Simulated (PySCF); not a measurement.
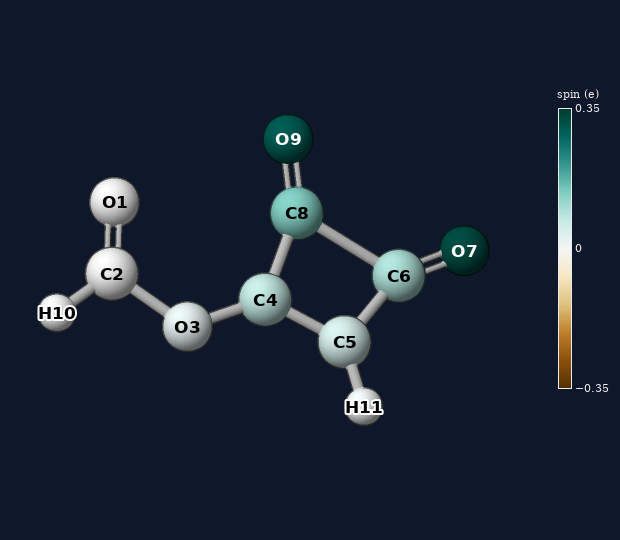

Atoms are coloured by their Mulliken spin populations. The species has charge +1 and is a spin doublet. The geometry was computed by an optimisation with GFN2-xTB. No frequency run is at hand to confirm it as a minimum. Method: UKS B3LYP, pcH-1 on C H O, non-relativistic (PySCF 2.14.0).

Question: Which atom carries the largest spin population?

Answer: O7 (0.32 e).

Question: Which atom has the lowest spin population?

Answer: O1, C2, H10 (0.00 e).

Give the Mulliken spin populations atom by atom.

```tsv
atom	value (e)
O1	0.00
C2	0.00
O3	0.02
C4	0.07
C5	0.05
C6	0.09
O7	0.32
C8	0.13
O9	0.30
H10	0.00
H11	0.01
```

Mulliken values depend strongly on the basis set.

Timing: the PySCF run behind this (11 atoms in its input) needed 65 s of wall time on one thread of Arm Neoverse V1, with a peak memory of 0.89 GiB. The host was shared, so the time is rough.
